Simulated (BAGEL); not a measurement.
**Si2H4ClF (SMILES F[SiH2][SiH2]Cl) at 4 levels**

We compute a comparison of 4 runs (HF/STO-3G, HF/3-21G, HF/6-31G*, HF/cc-pVDZ) of Si2H4ClF. 

The results are computed with BAGEL 1.2.2.

17 further runs of the same task are left out: 1 that didn't finish, 16 set aside as unsound or not needed.

### Step 1. The system as given

Si2H4ClF has 8 atoms, charge 0, and is taken as a singlet. As SMILES, `F[SiH2][SiH2]Cl`. The Si2–H5 distance was set to 1.930 Å, away from the relaxed value.

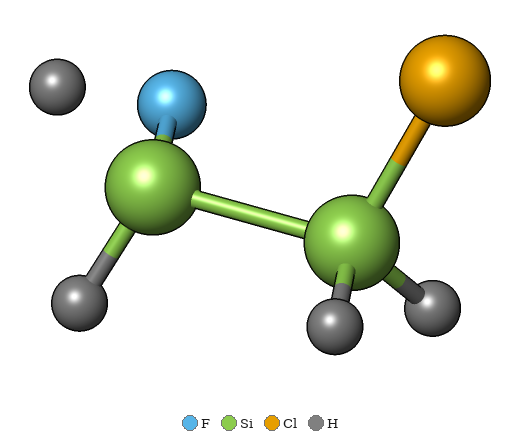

Viewed from a chosen angle; fluorine blue, silicon green, chlorine amber, hydrogen grey.

### Step 2. The energy at HF/STO-3G (density fitting with qzvpp-jkfit) (run 1)

File job.json:

```json
{ "bagel": [

{
  "title": "molecule",
  "basis": "sto-3g",
  "df_basis": "qzvpp-jkfit",
  "angstrom": true,
  "geometry": [
    { "atom": "F", "xyz": [      -1.962631,       1.228417,       0.389088 ] },
    { "atom": "Si", "xyz": [      -0.381931,       0.971217,       0.469688 ] },
    { "atom": "Si", "xyz": [       0.043369,      -1.333583,       0.381688 ] },
    { "atom": "Cl", "xyz": [      -0.529131,      -2.061883,      -1.458412 ] },
    { "atom": "H", "xyz": [       0.454900,       1.880200,      -1.013000 ] },
    { "atom": "H", "xyz": [       0.112869,       1.542117,       1.750188 ] },
    { "atom": "H", "xyz": [       1.498469,      -1.583483,       0.549288 ] },
    { "atom": "H", "xyz": [      -0.702831,      -2.077083,       1.427088 ] }
  ]
},

{ "title": "hf" },

{ "title": "print", "file": "orbitals.molden", "orbitals": true }

]}
```

The run is started by

```sh
$ BAGEL_NUM_THREADS=1 BAGEL job.json > job.out
```

The program printed:

```text
* using 1 threads per process

  ===============================================================
  ===============================================================

  *** Geometry ***

  { "atom" : "F", "xyz" : [     -3.708835,      2.321372,      0.735270 ] },
  { "atom" : "Si", "xyz" : [     -0.721745,      1.835334,      0.887582 ] },
  { "atom" : "Si", "xyz" : [      0.081956,     -2.520107,      0.721286 ] },
[... 4 lines of this table left out ...]
  { "atom" : "H", "xyz" : [     -1.328158,     -3.925118,      2.696805 ] },

  Number of auxiliary basis functions:      533

  Since a DF basis is specified, we compute 2- and 3-index integrals:
    o Being stored without compression. Storage requirement is 0.006 GB

  Number of basis functions:       36
  Number of electrons      :       58

    * METHOD: MOLECULE                             0.15

  *** RHF ***

  === Nuclear Repulsion ===
   267.4999941800

      * DIIS with orbital gradients will be used.

  === RHF iteration (sto-3g) ===
      0      -1126.04711167          0.01301433           0.03
      1      -1126.14905640          0.00288992           0.03
      2      -1126.15392586          0.00072961           0.02
[... 7 lines of this table left out ...]
     10      -1126.15447644          0.00000000           0.02
    * SCF iteration converged.

    * Permanent dipole moment:
           (   -0.579099,    -0.369381,    -1.141716) a.u.

    * METHOD: HF                                   0.35

    * METHOD: PRINT                                0.00

  ===============================================================
```

It took 0.8 s on 1 thread of Intel Xeon 6975P-C (Granite Rapids), shared host.

### Step 3. The energy at HF/3-21G (density fitting with qzvpp-jkfit) (run 2)

File calc.json:

```json
{ "bagel" : [

{
  "title" : "molecule",
  "basis" : "3-21g",
  "df_basis" : "qzvpp-jkfit",
  "angstrom" : true,
  "geometry" : [
    { "atom" : "F", "xyz" : [      -1.962631,       1.228417,       0.389088 ] },
    { "atom" : "Si", "xyz" : [      -0.381931,       0.971217,       0.469688 ] },
    { "atom" : "Si", "xyz" : [       0.043369,      -1.333583,       0.381688 ] },
    { "atom" : "Cl", "xyz" : [      -0.529131,      -2.061883,      -1.458412 ] },
    { "atom" : "H", "xyz" : [       0.454900,       1.880200,      -1.013000 ] },
    { "atom" : "H", "xyz" : [       0.112869,       1.542117,       1.750188 ] },
    { "atom" : "H", "xyz" : [       1.498469,      -1.583483,       0.549288 ] },
    { "atom" : "H", "xyz" : [      -0.702831,      -2.077083,       1.427088 ] }
  ]
},

{
  "title" : "hf"
},

{
  "title" : "print",
  "file" : "orbitals.molden",
  "orbitals" : true
}

]}
```

The run is started by

```sh
$ BAGEL_NUM_THREADS=1 BAGEL calc.json > calc.out
```

The program printed:

```text
* using 1 threads per process

  ===============================================================
  ===============================================================

  *** Geometry ***

  { "atom" : "F", "xyz" : [     -3.708835,      2.321372,      0.735270 ] },
  { "atom" : "Si", "xyz" : [     -0.721745,      1.835334,      0.887582 ] },
  { "atom" : "Si", "xyz" : [      0.081956,     -2.520107,      0.721286 ] },
[... 4 lines of this table left out ...]
  { "atom" : "H", "xyz" : [     -1.328158,     -3.925118,      2.696805 ] },

  Number of auxiliary basis functions:      533

  Since a DF basis is specified, we compute 2- and 3-index integrals:
    o Being stored without compression. Storage requirement is 0.013 GB

  Number of basis functions:       56
  Number of electrons      :       58

    * METHOD: MOLECULE                             0.16

  *** RHF ***

  === Nuclear Repulsion ===
   267.4999941800

      * DIIS with orbital gradients will be used.

  === RHF iteration (3-21g) ===
      0      -1133.22176844          0.01853638           0.05
      1      -1133.31568595          0.01108466           0.04
      2      -1133.34595946          0.00102527           0.04
[... 8 lines of this table left out ...]
     11      -1133.34661408          0.00000001           0.04
    * SCF iteration converged.

    * Permanent dipole moment:
           (   -0.824683,    -0.173009,    -1.151749) a.u.

    * METHOD: HF                                   0.61

    * METHOD: PRINT                                0.00

  ===============================================================
```

Wall time 1.1 s (1 thread of Intel Xeon 6975P-C (Granite Rapids), shared host); peak memory 0.099 GiB.

Run 3 isn't shown in full; the table further down has it.

### Step 4. The energy at HF/cc-pVDZ (density fitting with qzvpp-jkfit) (run 4)

File hf.json:

```json
{ "bagel" : [

{
  "title" : "molecule",
  "basis" : "cc-pvdz.json",
  "df_basis" : "qzvpp-jkfit",
  "angstrom" : true,
  "geometry" : [
    { "atom" : "F", "xyz" : [   -1.962631,    1.228417,    0.389088 ] },
    { "atom" : "Si", "xyz" : [   -0.381931,    0.971217,    0.469688 ] },
    { "atom" : "Si", "xyz" : [    0.043369,   -1.333583,    0.381688 ] },
    { "atom" : "Cl", "xyz" : [   -0.529131,   -2.061883,   -1.458412 ] },
    { "atom" : "H", "xyz" : [    0.454900,    1.880200,   -1.013000 ] },
    { "atom" : "H", "xyz" : [    0.112869,    1.542117,    1.750188 ] },
    { "atom" : "H", "xyz" : [    1.498469,   -1.583483,    0.549288 ] },
    { "atom" : "H", "xyz" : [   -0.702831,   -2.077083,    1.427088 ] }
  ]
},
{
  "title" : "hf"
},
{
  "title" : "print",
  "file" : "orbitals.molden",
  "orbitals" : true
}

]}
```

The basis set cc-pVDZ is read from a file made from the Basis Set Exchange's data (not shown).

The run is started by

```sh
$ BAGEL_NUM_THREADS=1 BAGEL hf.json > hf.out
```

The program printed:

```text
* using 1 threads per process

  ===============================================================
  ===============================================================

  *** Geometry ***

  { "atom" : "F", "xyz" : [     -3.708835,      2.321372,      0.735270 ] },
  { "atom" : "Si", "xyz" : [     -0.721745,      1.835334,      0.887582 ] },
  { "atom" : "Si", "xyz" : [      0.081956,     -2.520107,      0.721286 ] },
[... 4 lines of this table left out ...]
  { "atom" : "H", "xyz" : [     -1.328158,     -3.925118,      2.696805 ] },

  Number of auxiliary basis functions:      533

  Since a DF basis is specified, we compute 2- and 3-index integrals:
    o Being stored without compression. Storage requirement is 0.033 GB

  Number of basis functions:       88
  Number of electrons      :       58

    * METHOD: MOLECULE                             0.21

  *** RHF ***

  === Nuclear Repulsion ===
   267.4999941800

      * DIIS with orbital gradients will be used.

  === RHF iteration (cc-pvdz.json) ===
      0      -1139.04023985          0.01076082           0.09
      1      -1139.14315424          0.00702248           0.08
      2      -1139.18901430          0.00117381           0.08
[... 9 lines of this table left out ...]
     12      -1139.19072371          0.00000000           0.08
    * SCF iteration converged.

    * Permanent dipole moment:
           (   -0.621163,     0.077086,    -0.792965) a.u.

    * METHOD: HF                                   1.23

    * METHOD: PRINT                                0.01

  ===============================================================
```

Wall time 1.8 s (1 thread of Intel Xeon 6975P-C (Granite Rapids), shared host); peak memory 0.14 GiB.

### Step 5. All runs side by side

```
run                                                              level   energy (Eh)  dipole moment (D)  HOMO energy (eV)  LUMO energy (eV)  wall time
  1                       HF/STO-3G (density fitting with qzvpp-jkfit)  -1126.154476               3.39             -8.40              7.60      0.8 s
  2                        HF/3-21G (density fitting with qzvpp-jkfit)  -1133.346614               3.63            -11.15              2.07      1.1 s
  3  HF/6-31G* (density fitting with qzvpp-jkfit, spherical functions)  -1139.132494               2.80            -11.07              2.23      1.4 s
  4                      HF/cc-pVDZ (density fitting with qzvpp-jkfit)  -1139.190724               2.57            -11.04              2.36      1.8 s
```

### Step 6. Results

```
            quantity           value
 run 4: total energy  -1139.19072 Eh
run 4: dipole moment          2.57 D
  run 4: HOMO energy       -11.04 eV
  run 4: LUMO energy         2.36 eV
run 4: HOMO–LUMO gap        13.40 eV
```

In words: The dipole moment (its size) runs from 2.57 D (HF/cc-pVDZ) to 3.63 D (HF/3-21G). The HOMO–LUMO gap runs from 13.22 eV (HF/3-21G) to 16.01 eV (HF/STO-3G). In run 1 the basis is minimal, so the values are rough. All runs together took 5.1 s, the longest 1.8 s.
